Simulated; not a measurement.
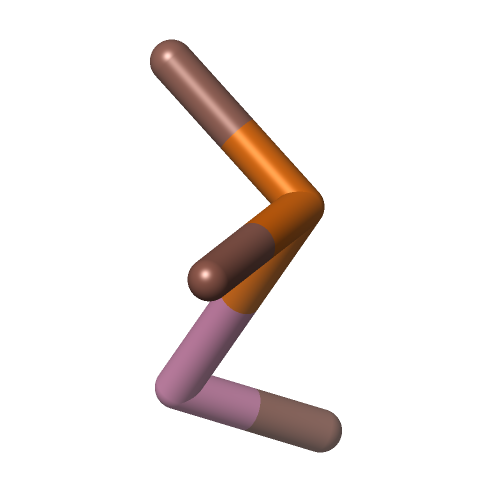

Rendered structure (stick style). Colours: silicon orange, sulfur pink, hydrogen brown.

Charge −1, singlet. The geometry was computed by an optimisation with PBE0-D4/def2-TZVPD. No frequency run is at hand to confirm it as a minimum.

### Give the formula.

H3SSi(-), 5 atoms: 3 hydrogen, 1 sulfur and 1 silicon.

### Name functional groups in it.

Among them: Si–H bond.

### Which point group does it belong to?

Cs.

### Count the bonded pairs by element.

2 Si–H, 1 S–Si, 1 S–H.

Time and hardware: the PBE0-D4/def2-TZVPD relaxation behind this (5 atoms in its input) took 9.5 s (wall time) on 2 threads of Arm Neoverse V2. The host was shared, and the program was a development build.
